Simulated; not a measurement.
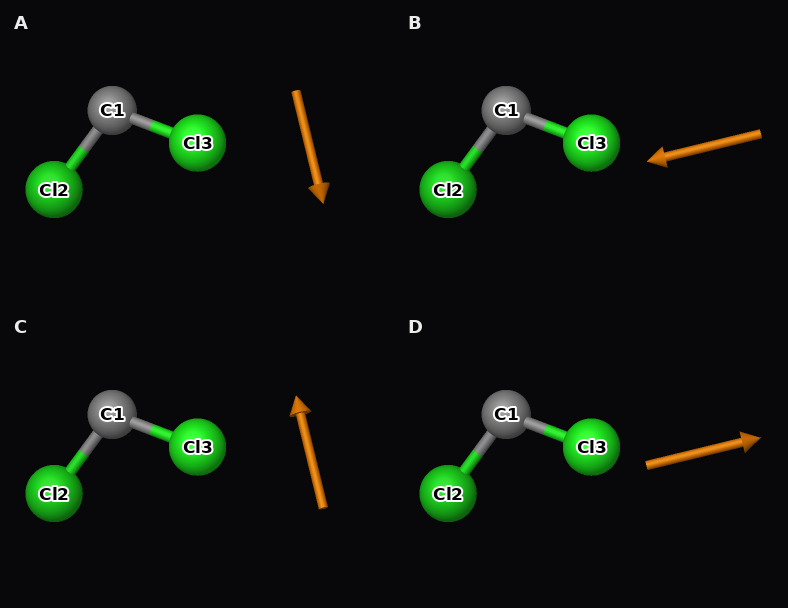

The same molecule four times, each with an arrow. The geometry was computed by an optimisation with PBE0-D4/def2-TZVP. Level of theory: RKS PBE0-D4/def2-TZVP.

Question: Which arrow points along the dipole moment, from the negative to the positive end?

Answer: A. The dipole moment is 1.22 D; it points from the side of C1 to the side of Cl2, Cl3 (the outermost atoms at the two ends).

The PBE0-D4/def2-TZVP vibrational analysis behind this (3 atoms in its input) needed 10 s on 2 threads of Arm Neoverse N1. The host was shared with other jobs. The program was a development build.
